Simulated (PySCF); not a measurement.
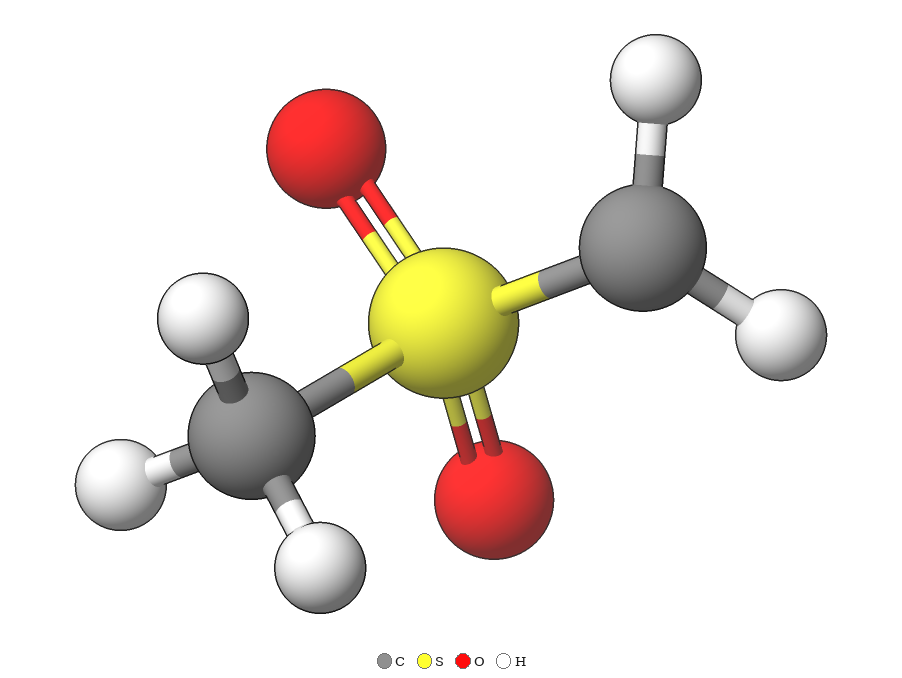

Charge −1, singlet. The computed structure is the end point of a PBE0-D3(BJ)/def2-SVP optimisation. No frequency run is at hand to confirm it as a minimum. Level of theory: PBE0/6-31+G*, gas phase (PySCF 2.14.0).

Computed properties:

The species is C₂H₅O₂S⁻ (`[CH2-]S(C)(=O)=O`).
- HOMO energy (Kohn–Sham orbital): −0.65 eV
- mean static polarisability: 67.4 bohr³

Time and hardware: the TDDFT PBE0/6-31+G* run behind this (10 atoms in its input) needed 9.9 s on one thread of Intel Xeon Platinum 8488C, with a peak memory of 0.52 GiB. The host was shared with other jobs.
